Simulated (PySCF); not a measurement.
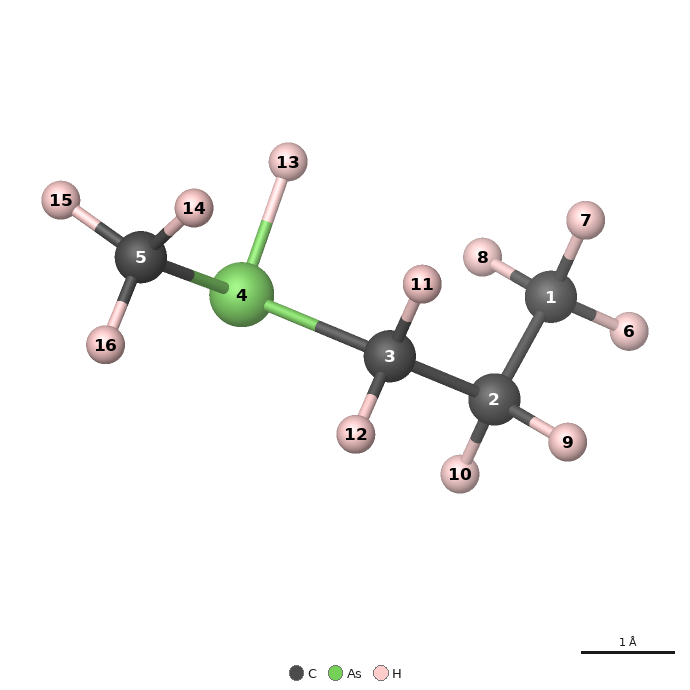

The view is orthographic, and the bar gives the scale. The computed structure is the end point of a PBE0-D3(BJ)/def2-SVP optimisation. No frequency run is at hand to confirm it as a minimum.

Write Cartesian coordinates in Å in the frame of the picture: x to the right, y up, z towards the viewer, origin at the mean of the atomic positions.

```xyz
16
C4H11As
C    1.92   0.14  -1.26
C    1.31  -0.96  -0.42
C    0.18  -0.50   0.50
As  -1.42   0.17  -0.48
C   -2.50   0.57   1.12
H    2.76  -0.23  -1.86
H    2.29   0.97  -0.64
H    1.18   0.57  -1.96
H    2.10  -1.42   0.20
H    0.94  -1.77  -1.07
H    0.53   0.28   1.20
H   -0.19  -1.34   1.11
H   -0.92   1.60  -0.66
H   -1.93   1.10   1.89
H   -3.37   1.19   0.82
H   -2.88  -0.37   1.53
```

Run time: the PBE0-D3(BJ)/def2-SVP geometry optimisation behind this (16 atoms in its input) took 99 s on one thread of Arm Neoverse N1, with a peak memory of 0.54 GiB. The host was shared with other jobs, which can slow a run.
